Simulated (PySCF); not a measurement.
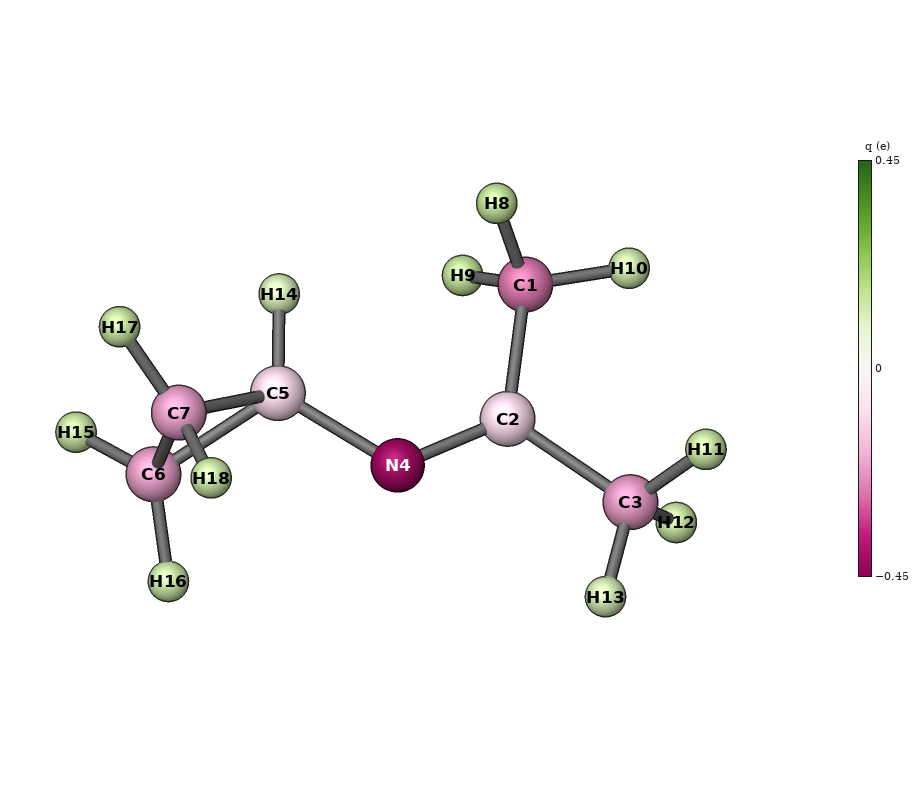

Atoms are coloured by their Mulliken charges. The geometry was computed by an optimisation with PBE0-D3(BJ)/def2-SVP. No frequency run is at hand to confirm it as a minimum. Properties computed with PBE0/pcSseg-1 in chloroform (IEF-PCM) (PySCF 2.14.0).

List the Mulliken charges.

| atom | value (e) |
| --- | --- |
| C1 | −0.27 |
| C2 | −0.10 |
| C3 | −0.22 |
| N4 | −0.41 |
| C5 | −0.10 |
| C6 | −0.21 |
| C7 | −0.21 |
| H8 | 0.15 |
| H9 | 0.15 |
| H10 | 0.13 |
| H11 | 0.14 |
| H12 | 0.14 |
| H13 | 0.12 |
| H14 | 0.12 |
| H15 | 0.14 |
| H16 | 0.14 |
| H17 | 0.14 |
| H18 | 0.14 |

Mulliken values depend strongly on the basis set and can even reverse the polarity of a bond.

Cost: the PBE0/pcSseg-1 NMR shielding run behind this (18 atoms in its input) needed 24 s of wall time on one thread (processor not recorded).
